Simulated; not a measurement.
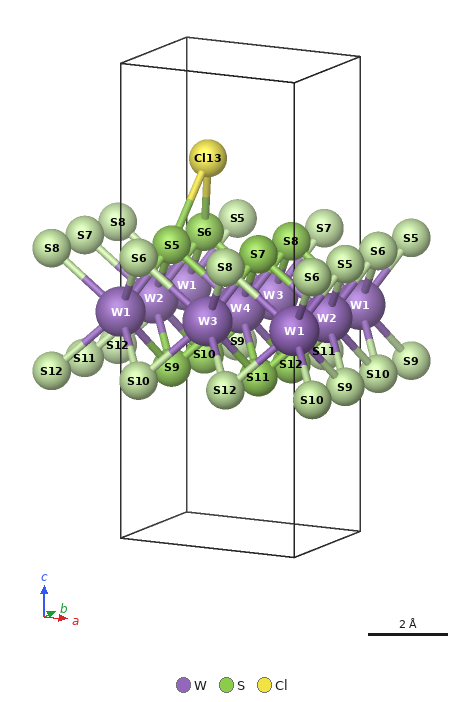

Fig. 1: The input geometry (ball-and-stick view of the cell of the calculation, with the vacuum cut short, seen slightly off an axis; neighbours outside the cell are drawn fainter; atoms are numbered from 1 in the order of the input). An atom can appear more than once, as a periodic image. Near neighbours in the periodic cell (some may lie outside the picture): W has 6 S at 2.41 Å; S has 1 Cl at 2.47 to 2.78 Å and 3 W at 2.41 Å; S has 3 W at 2.41 Å; Cl has 2 S at 2.47 to 2.78 Å.

**Run report: W₄S₈Cl, geometry relaxation (part 1 of 3)**

- system: W₄S₈Cl (slab, 13 atoms in the cell)
- method: DFT PBE+D3(BJ), scalar-relativistic, plane waves, PAW, PAW set soft_1, spin-polarised

The input holds or restrains some coordinates. Forces given for the steps count only the free coordinates. Figures and captions count atoms from 1; the log counts them from 0 in places.

### Input
```yaml
crystal:
  lattice:
    - [6.3191894861, 1.0e-10, 0.0]
    - [-3.1595947431, 5.4725786263, 0.0]
    - [0.0, 0.0, 18.6518815584]
  atoms:
    - { symbol: W, position: [0.0, 0.0, 0.2989478977] }
    - { symbol: W, position: [0.0, 0.5, 0.2989478977] }
    - { symbol: W, position: [0.5, 0.0, 0.2989478977] }
    - { symbol: W, position: [0.5, 0.5, 0.2989478977] }
    - { symbol: S, position: [0.1666666667, 0.3333333333, 0.3834402195] }
    - { symbol: S, position: [0.1666666667, 0.8333333333, 0.3834402195] }
    - { symbol: S, position: [0.6666666667, 0.3333333333, 0.3834402195] }
    - { symbol: S, position: [0.6666666667, 0.8333333333, 0.3834402195] }
    - { symbol: S, position: [0.1666666667, 0.3333333333, 0.2144555758] }
    - { symbol: S, position: [0.1666666667, 0.8333333333, 0.2144555758] }
    - { symbol: S, position: [0.6666666667, 0.3333333333, 0.2144555758] }
    - { symbol: S, position: [0.6666666667, 0.8333333333, 0.2144555758] }
    - { symbol: Cl, position: [0.25, 0.6666666667, 0.492617248], spin: 1.0 }
basis:
  ecutwfc: 420
kpoints:
  mp_grid: { grid: [6, 6, 1] }
hamiltonian:
  xc: pbe
  pseudopotentials: { kind: paw, paw: { folder: soft_1 } }
  dispersion: d3bj
scf:
  occupations: { method: gaussian, width: 0.05 }
output:
  forces: true
  eigenvalues: true
  populations: true
magnetization:
  spin_polarized: true
relax:
  adjacent_minimum: "off"
  f_tol: 0.025
  max_steps: 16
  constraints:
    - { sites: [0, 1, 2, 3, 4, 5, 6, 7, 8, 9, 10, 11] }
    - { sites: [12], fix: xy }
efield:
  axis: 3
  dipole_correction: true
  ramp_width: 0.04
```

Launch command:
```bash
dft run input.yaml --threads 4 --pin off --max-ram 12288MiB --backend cpu --events-out ev --progress --plain --runs-dir out
```

### The program's output
```
Engine: dft, x86_64-unknown-linux-gnu
Pseudopotentials: kind: paw
Pseudopotential: W, paw, valence charge 14, recommended cutoff 420 eV (normal), [file]
Pseudopotential: S, paw, valence charge 6, recommended cutoff 420 eV (normal), [file]
Pseudopotential: Cl, paw, valence charge 7, recommended cutoff 420 eV (normal), [file]
Functional definition: PBE
  parameter kappa = 0.804
  parameter beta = 0.06672455060314922
  exchange = pbe_x(kappa = kappa, mu = beta*pi^2/3)
  correlation = pbe_c(beta = beta)
Crystal: 13 atoms, lattice volume = 645.024 Å³
Basis set: ecut = 420 eV, 12639 PW (Γ), exchange–correlation on 90×90×250 points (8 copies of the dense FFT grid, shifted against one another)
Bands: 69, of which v1, the nominal top of the filled ones, is band 56 counted from 1 (55 counted from 0)
Symmetry: 1 space group operations
k-points: 20 of 36 (time reversal used)
Non-local potential: W, projectors of the file, l = 0: 3, l = 1: 2, l = 2: 2, l = 3: 1
Non-local potential: S, projectors of the file, l = 0: 2, l = 1: 2, l = 2: 1
Non-local potential: Cl, projectors of the file, l = 0: 2, l = 1: 2, l = 2: 1
PAW form: soft (Blöchl's): semilocal exchange-correlation on the pseudo side does not see the compensation charge
PAW one-centre angular grid: W, 590 points (default); XC on 64 Gauss nodes
PAW one-centre angular grid: S, 110 points (default); XC on 64 Gauss nodes
PAW one-centre angular grid: Cl, 110 points (default); XC on 64 Gauss nodes
Initial density: superposition of atomic densities (neutral atoms: chi_scale 0, normalization atom)
Starting moments: Σ|m| = 1 μB on 1 of 13 sites
Initial wavefunctions: pseudopotential atomic-orbital guess
Functional: x = pbe(κ = 0.804, μ = 0.2195149727645171), c = pbe(β = 0.06672455060314922)
SCF iter   1: F=—  HF=-49853.754337 eV  |F-HF|=—  |Δ(HF+E_count)|=         —  Δρ=1.52e-2 (↑1.36e-2 ↓1.52e-2)  dr2=5.51e0  dr2_m=9.14e-2  M=0.775 μB ∫|m|=0.803 μB  β_m=1.00  ethr=3.10e-3  p=-0.000 e·Å  D=-8.43e-7 V/Å  ΔV_dip=0.00 eV  dr2_dipole=4.68e-2  V_vac-E_F(+/−)=6.56/6.56 eV  ⟨swp⟩=12.6  Hψ=15634  notcnv=0
Mixer restart at iter 1: flushing history
efield: sawtooth ramp at fractional position 0.8335 (placed from the atoms, in the widest stretch of the axis that holds none; the zero of the levels goes with the place), width 0.0400; the density the first Hamiltonian is built on has a dipole p = -0.000 e·Å; the dipole correction subtracts the counter field D = -8.43e-7 V/Å, which shifts the + side's vacuum level by +0.00 eV against the − side's; the planar-averaged density in the ramp window peaks in size at 5.6e-7 e/Å³
preconditioner: auto → LDOS  [metal: Δε(μ)=0.016 eV  Ē_g=8.688 eV  σ=0.050 eV  W_gap=0.18  n_scr=84 (ndim 8)  ℏωp=13.0 eV  f_vac=0.601  D(μ)=3.68/eV (n_scr^D=6)]
spin=Collinear: LDOS preconditioning applied to the charge; magnetization (m = ρ↑ − ρ↓) channel mixes plain (no charge-response kernel on spin).
SCF iter   2: F=—  HF=-49852.700975 eV  |F-HF|=—  |Δ(HF+E_count)|=    1.05e0  Δρ=8.16e-3 (↑7.84e-3 ↓8.16e-3)  dr2=1.39e0  dr2_m=3.02e-3  M=0.845 μB ∫|m|=0.876 μB  β_m=0.43  ethr=3.10e-3  p=-0.091 e·Å  D=-2.56e-2 V/Å  ΔV_dip=0.48 eV  dr2_dipole=2.04e-2  V_vac-E_F(+/−)=6.53/6.05 eV  ⟨swp⟩=2.0  Hψ=4538  notcnv=0  defer=246
density mixer auto → msr1: a metal under ldos (density of states about μ 0.47 of a free-electron gas's, 84 screened modes)
SCF iter   3: F=—  HF=-49852.524420 eV  |F-HF|=—  |Δ(HF+E_count)|=   1.77e-1  Δρ=3.18e-3 (↑3.18e-3 ↓3.03e-3)  dr2=1.41e-1  dr2_m=9.75e-3  M=0.854 μB ∫|m|=0.914 μB  β_m=0.60  ethr=1.25e-3  p=-0.202 e·Å  D=-5.65e-2 V/Å  ΔV_dip=1.05 eV  dr2_dipole=2.19e-6  V_vac-E_F(+/−)=6.58/5.52 eV  ⟨swp⟩=3.1  Hψ=4887  notcnv=0  defer=246
SCF iter   4: F=—  HF=-49852.542468 eV  |F-HF|=—  |Δ(HF+E_count)|=         —  Δρ=1.41e-3 (↑1.41e-3 ↓1.35e-3)  dr2=1.12e-1  dr2_m=3.21e-3  M=0.738 μB ∫|m|=0.804 μB  β_m=0.60  ethr=1.27e-4  p=-0.194 e·Å  D=-5.43e-2 V/Å  ΔV_dip=1.01 eV  dr2_dipole=1.43e-2  V_vac-E_F(+/−)=6.67/5.65 eV  ⟨swp⟩=3.4  Hψ=5633  notcnv=0  defer=255
SCF iter   5: F=—  HF=-49852.542868 eV  |F-HF|=—  |Δ(HF+E_count)|=   4.01e-4  Δρ=7.80e-4 (↑7.58e-4 ↓7.80e-4)  dr2=4.14e-2  dr2_m=4.94e-4  M=0.752 μB ∫|m|=0.808 μB  β_m=0.51  ethr=1.01e-4  p=-0.253 e·Å  D=-7.08e-2 V/Å  ΔV_dip=1.32 eV  dr2_dipole=2.06e-4  V_vac-E_F(+/−)=6.73/5.41 eV  ⟨swp⟩=3.0  Hψ=4526  notcnv=0  defer=267
SCF iter   6: F=—  HF=-49852.537175 eV  |F-HF|=—  |Δ(HF+E_count)|=   5.69e-3  Δρ=3.85e-4 (↑3.56e-4 ↓3.85e-4)  dr2=5.83e-3  dr2_m=3.69e-4  M=0.743 μB ∫|m|=0.799 μB  β_m=0.76  ethr=3.73e-5  p=-0.242 e·Å  D=-6.79e-2 V/Å  ΔV_dip=1.27 eV  dr2_dipole=3.75e-5  V_vac-E_F(+/−)=6.74/5.47 eV  ⟨swp⟩=2.2  Hψ=3508  notcnv=0  defer=267
SCF iter   7: F=—  HF=-49852.537173 eV  |F-HF|=—  |Δ(HF+E_count)|=   2.07e-6  Δρ=1.55e-4 (↑1.46e-4 ↓1.55e-4)  dr2=1.12e-3  dr2_m=5.21e-5  M=0.727 μB ∫|m|=0.778 μB  β_m=0.63  ethr=5.25e-6  p=-0.242 e·Å  D=-6.78e-2 V/Å  ΔV_dip=1.26 eV  dr2_dipole=8.85e-5  V_vac-E_F(+/−)=6.76/5.50 eV  ⟨swp⟩=2.1  Hψ=4396  notcnv=0  defer=262
SCF iter   8: F=—  HF=-49852.537111 eV  |F-HF|=—  |Δ(HF+E_count)|=   6.20e-5  Δρ=9.65e-5 (↑6.70e-5 ↓9.65e-5)  dr2=2.45e-4  dr2_m=2.17e-5  M=0.719 μB ∫|m|=0.769 μB  β_m=0.67  ethr=1.01e-6  p=-0.243 e·Å  D=-6.82e-2 V/Å  ΔV_dip=1.27 eV  dr2_dipole=2.41e-5  V_vac-E_F(+/−)=6.77/5.50 eV  ⟨swp⟩=2.1  Hψ=4118  notcnv=0  defer=266
SCF iter   9: F=—  HF=-49852.537118 eV  |F-HF|=—  |Δ(HF+E_count)|=   7.28e-6  Δρ=4.92e-5 (↑3.73e-5 ↓4.92e-5)  dr2=3.86e-5  dr2_m=7.99e-6  M=0.715 μB ∫|m|=0.764 μB  β_m=0.74  ethr=2.21e-7  p=-0.245 e·Å  D=-6.87e-2 V/Å  ΔV_dip=1.28 eV  dr2_dipole=5.83e-6  V_vac-E_F(+/−)=6.77/5.49 eV  ⟨swp⟩=2.0  Hψ=4167  notcnv=0  defer=267
SCF iter  10: F=—  HF=-49852.537127 eV  |F-HF|=—  |Δ(HF+E_count)|=   8.41e-6  Δρ=1.80e-5 (↑1.80e-5 ↓1.79e-5)  dr2=1.80e-5  dr2_m=6.13e-7  M=0.711 μB ∫|m|=0.759 μB  β_m=0.70  ethr=3.48e-8  p=-0.246 e·Å  D=-6.91e-2 V/Å  ΔV_dip=1.29 eV  dr2_dipole=1.15e-8  V_vac-E_F(+/−)=6.78/5.49 eV  ⟨swp⟩=3.1  Hψ=5427  notcnv=0  defer=267
SCF iter  11: F=—  HF=-49852.537126 eV  |F-HF|=—  |Δ(HF+E_count)|=   1.17e-6  Δρ=7.11e-6 (↑6.59e-6 ↓7.11e-6)  dr2=2.31e-6  dr2_m=7.62e-8  M=0.710 μB ∫|m|=0.758 μB  β_m=0.63  ethr=1.62e-8  p=-0.246 e·Å  D=-6.92e-2 V/Å  ΔV_dip=1.29 eV  dr2_dipole=8.06e-10  V_vac-E_F(+/−)=6.78/5.49 eV  ⟨swp⟩=2.2  Hψ=4207  notcnv=0  defer=267
SCF iter  12: F=-49852.537125 eV  HF=-49852.537126 eV  |F-HF|=2.87e-7  |Δ(HF+E_count)|=   1.11e-7  Δρ=4.34e-6 (↑2.60e-6 ↓4.34e-6)  dr2=5.71e-7  dr2_m=2.82e-8  M=0.710 μB ∫|m|=0.758 μB  ethr=2.08e-9  p=-0.246 e·Å  D=-6.91e-2 V/Å  ΔV_dip=1.29 eV  dr2_dipole=3.62e-9  V_vac-E_F(+/−)=6.78/5.49 eV  ⟨swp⟩=13.1  Hψ=12648  notcnv=0
SCF 1 converged in 12 iterations: F = -49852.537125 eV  dr2 = 5.71e-7
  greatest PAW one-centre occupation: 0.999 electrons in one spin orbital (limit 2), on the W atom at site 0 (counted from 0), in its partial waves of l = 0
relax step   1: F+E_penalty+E_count = -49852.53712538 eV  Δ(F+E_penalty+E_count) = +0.000e0 eV  max|allowed force component| = 8.829e-1 eV/Å  Δτ_max = 0.0000 Å  (12 SCF iters, dr2 threshold 1.56e-5 eV, accepted)
Initial density: handed on by an earlier stage of this run
Starting moments: Σ|m| = 1 μB on 1 of 13 sites; this step starts from the density that it was given
Initial wavefunctions: those handed on with the density
iter 1 solved again at ethr=8.65e-5 eV; its pass at ethr=3.10e-3 eV (dr2=9.60e-2 eV) is discarded
SCF iter   1: F=—  HF=-49852.628214 eV  |F-HF|=—  |Δ(HF+E_count)|=         —  Δρ=2.33e-3 (↑8.77e-4 ↓2.33e-3)  dr2=9.54e-2  dr2_m=7.87e-3  M=0.623 μB ∫|m|=0.686 μB  β_m=1.00  ethr=8.65e-5  p=-0.246 e·Å  D=-6.91e-2 V/Å  ΔV_dip=1.29 eV  dr2_dipole=2.11e-2  V_vac-E_F(+/−)=6.87/5.58 eV  ⟨swp⟩=2.0  Hψ=8329  notcnv=0  defer=267
efield: sawtooth ramp at fractional position 0.8335 (handed on by an earlier solve), width 0.0400; the density the first Hamiltonian is built on has a dipole p = -0.246 e·Å; the dipole correction subtracts the counter field D = -6.91e-2 V/Å, which shifts the + side's vacuum level by +1.29 eV against the − side's; the planar-averaged density in the ramp window peaks in size at 2.3e-7 e/Å³
preconditioner: auto → Resta (q_TF=auto, 2.035 Å⁻¹)  ε∞=3.4  [insulator: Δε(μ)=0.063 eV  Ē_g=8.337 eV  σ=0.050 eV  W_gap=0.51  n_scr=84 (ndim 8)  ℏωp=13.0 eV  f_vac=0.606  D(μ)=3.31/eV (n_scr^D=4)  ε∞_Penn≈3.4  vacuum switching on, ρ_ref=5.0e-3 e/Å³]
spin=Collinear: Resta preconditioning applied to the charge; magnetization (m = ρ↑ − ρ↓) channel mixes plain (no charge-response kernel on spin).
SCF iter   2: F=—  HF=-49852.625156 eV  |F-HF|=—  |Δ(HF+E_count)|=   3.06e-3  Δρ=9.93e-4 (↑6.78e-4 ↓9.93e-4)  dr2=1.99e-2  dr2_m=3.34e-4  M=0.621 μB ∫|m|=0.673 μB  β_m=1.00  ethr=8.59e-5  p=-0.291 e·Å  D=-8.16e-2 V/Å  ΔV_dip=1.52 eV  dr2_dipole=8.84e-5  V_vac-E_F(+/−)=7.05/5.53 eV  ⟨swp⟩=2.1  Hψ=3440  notcnv=0  defer=267  κ⁻¹=1.0e0(r=1)
density mixer auto → broyden: gapped, with many states about μ (density of states about μ 0.59 of a free-electron gas's, 84 screened modes)
SCF iter   3: F=—  HF=-49852.622167 eV  |F-HF|=—  |Δ(HF+E_count)|=   2.99e-3  Δρ=5.83e-4 (↑4.67e-4 ↓5.83e-4)  dr2=4.88e-3  dr2_m=1.23e-4  M=0.639 μB ∫|m|=0.688 μB  β_m=1.00  ethr=1.80e-5  p=-0.297 e·Å  D=-8.34e-2 V/Å  ΔV_dip=1.56 eV  dr2_dipole=1.15e-4  V_vac-E_F(+/−)=7.08/5.53 eV  ⟨swp⟩=2.1  Hψ=3698  notcnv=0  defer=267  κ⁻¹=8.2e-2(r=2)
SCF iter   4: F=—  HF=-49852.622389 eV  |F-HF|=—  |Δ(HF+E_count)|=   2.22e-4  Δρ=4.09e-4 (↑2.59e-4 ↓4.09e-4)  dr2=1.76e-3  dr2_m=1.93e-4  M=0.675 μB ∫|m|=0.723 μB  β_m=1.00  ethr=4.39e-6  p=-0.304 e·Å  D=-8.52e-2 V/Å  ΔV_dip=1.59 eV  dr2_dipole=3.50e-5  V_vac-E_F(+/−)=7.11/5.52 eV  ⟨swp⟩=2.3  Hψ=4161  notcnv=0  defer=267  κ⁻¹=4.5e-3(r=3)
SCF iter   5: F=—  HF=-49852.623564 eV  |F-HF|=—  |Δ(HF+E_count)|=   1.17e-3  Δρ=2.45e-4 (↑1.52e-4 ↓2.45e-4)  dr2=7.11e-4  dr2_m=4.36e-5  M=0.711 μB ∫|m|=0.760 μB  β_m=1.00  ethr=1.58e-6  p=-0.299 e·Å  D=-8.38e-2 V/Å  ΔV_dip=1.56 eV  dr2_dipole=2.12e-5  V_vac-E_F(+/−)=7.08/5.52 eV  ⟨swp⟩=2.4  Hψ=4448  notcnv=0  defer=267  κ⁻¹=1.3e-3(r=4)
SCF iter   6: F=—  HF=-49852.623196 eV  |F-HF|=—  |Δ(HF+E_count)|=   3.68e-4  Δρ=1.10e-4 (↑1.04e-4 ↓1.10e-4)  dr2=1.43e-4  dr2_m=2.86e-5  M=0.724 μB ∫|m|=0.775 μB  β_m=1.00  ethr=6.40e-7  p=-0.294 e·Å  D=-8.24e-2 V/Å  ΔV_dip=1.54 eV  dr2_dipole=1.05e-5  V_vac-E_F(+/−)=7.06/5.53 eV  ⟨swp⟩=2.6  Hψ=5147  notcnv=0  defer=267  κ⁻¹=4.7e-4(r=5)
SCF iter   7: F=—  HF=-49852.623166 eV  |F-HF|=—  |Δ(HF+E_count)|=   3.05e-5  Δρ=9.34e-5 (↑7.21e-5 ↓9.34e-5)  dr2=4.92e-5  dr2_m=3.35e-5  M=0.704 μB ∫|m|=0.755 μB  β_m=1.00  ethr=1.29e-7  p=-0.295 e·Å  D=-8.28e-2 V/Å  ΔV_dip=1.55 eV  dr2_dipole=6.59e-6  V_vac-E_F(+/−)=7.07/5.52 eV  ⟨swp⟩=2.4  Hψ=4471  notcnv=0  defer=267  κ⁻¹=1.2e-4(r=6)
SCF iter   8: F=—  HF=-49852.623245 eV  |F-HF|=—  |Δ(HF+E_count)|=         —  Δρ=5.26e-5 (↑3.63e-5 ↓5.26e-5)  dr2=1.58e-5  dr2_m=8.95e-6  M=0.689 μB ∫|m|=0.740 μB  β_m=1.00  ethr=4.43e-8  p=-0.297 e·Å  D=-8.33e-2 V/Å  ΔV_dip=1.55 eV  dr2_dipole=1.57e-6  V_vac-E_F(+/−)=7.08/5.52 eV  ⟨swp⟩=3.0  Hψ=5861  notcnv=0  defer=267
Mixer restart at iter 8: flushing history
iter 9 did not close the SCF: its close was put off for a magnetic moment that had not settled (scf_convergence_deferred on its scf_iter line)
SCF iter   9: F=-49852.623233 eV  HF=-49852.623241 eV  |F-HF|=8.40e-6  |Δ(HF+E_count)|=   3.65e-6  Δρ=3.06e-5 (↑1.72e-5 ↓3.06e-5)  dr2=1.44e-5  dr2_m=1.22e-6  M=0.688 μB ∫|m|=0.738 μB  β_m=1.00  ethr=1.42e-8  p=-0.297 e·Å  D=-8.34e-2 V/Å  ΔV_dip=1.56 eV  dr2_dipole=1.51e-6  V_vac-E_F(+/−)=7.08/5.52 eV  ⟨swp⟩=12.2  Hψ=13620  notcnv=0  κ⁻¹=1.0e0(r=1)
iter 10 did not close the SCF: its close was put off for a magnetic moment that had not settled (scf_convergence_deferred on its scf_iter line)
SCF iter  10: F=-49852.623238 eV  HF=-49852.623241 eV  |F-HF|=3.06e-6  |Δ(HF+E_count)|=   8.79e-8  Δρ=1.60e-5 (↑1.60e-5 ↓1.42e-5)  dr2=6.00e-6  dr2_m=1.65e-7  M=0.683 μB ∫|m|=0.733 μB  β_m=1.00  ethr=1.30e-8  p=-0.298 e·Å  D=-8.36e-2 V/Å  ΔV_dip=1.56 eV  dr2_dipole=2.31e-7  V_vac-E_F(+/−)=7.08/5.52 eV  ⟨swp⟩=4.3  Hψ=10096  notcnv=0  κ⁻¹=2.2e-1(r=2)
iter 11 did not close the SCF: its close was put off for a magnetic moment that had not settled (scf_convergence_deferred on its scf_iter line)
SCF iter  11: F=-49852.623231 eV  HF=-49852.623239 eV  |F-HF|=7.14e-6  |Δ(HF+E_count)|=   2.34e-6  Δρ=2.74e-5 (↑1.43e-5 ↓2.74e-5)  dr2=9.18e-6  dr2_m=2.17e-6  M=0.683 μB ∫|m|=0.732 μB  β_m=1.00  ethr=5.40e-9  p=-0.298 e·Å  D=-8.37e-2 V/Å  ΔV_dip=1.56 eV  dr2_dipole=1.46e-6  V_vac-E_F(+/−)=7.08/5.52 eV  ⟨swp⟩=4.0  Hψ=9742  notcnv=0  κ⁻¹=9.3e-3(r=3)
iter 12 did not close the SCF: its close was put off for a magnetic moment that had not settled (scf_convergence_deferred on its scf_iter line)
SCF iter  12: F=-49852.623238 eV  HF=-49852.623240 eV  |F-HF|=2.53e-6  |Δ(HF+E_count)|=   1.79e-6  Δρ=1.68e-5 (↑9.30e-6 ↓1.68e-5)  dr2=3.90e-6  dr2_m=7.41e-7  M=0.684 μB ∫|m|=0.734 μB  β_m=1.00  ethr=5.40e-9  p=-0.298 e·Å  D=-8.37e-2 V/Å  ΔV_dip=1.56 eV  dr2_dipole=4.23e-7  V_vac-E_F(+/−)=7.08/5.52 eV  ⟨swp⟩=1.9  Hψ=7848  notcnv=0  κ⁻¹=6.3e-3(r=4)
SCF iter  13: F=-49852.623241 eV  HF=-49852.623241 eV  |F-HF|=1.01e-7  |Δ(HF+E_count)|=   8.20e-7  Δρ=3.64e-6 (↑3.64e-6 ↓2.22e-6)  dr2=2.47e-7  dr2_m=1.60e-8  M=0.686 μB ∫|m|=0.735 μB  ethr=3.51e-9  p=-0.298 e·Å  D=-8.36e-2 V/Å  ΔV_dip=1.56 eV  dr2_dipole=4.12e-8  V_vac-E_F(+/−)=7.08/5.52 eV  ⟨swp⟩=3.8  Hψ=8958  notcnv=0
SCF 2 converged in 13 iterations: F = -49852.623241 eV  dr2 = 2.47e-7
relax step   2: F+E_penalty+E_count = -49852.62324111 eV  Δ(F+E_penalty+E_count) = -8.612e-2 eV  max|allowed force component| = 3.010e-1 eV/Å  Δτ_max = 0.1500 Å  (13 SCF iters, dr2 threshold 4.87e-5 eV, accepted)
```

The PBE+D3(BJ) relaxation behind this (13 atoms in its input) needed 1.7 min (wall time) on 4 threads of AMD EPYC 9R45 (Zen 5), with a peak memory of 2.2 GiB. The host was shared, so the time is rough. The program was a development build.
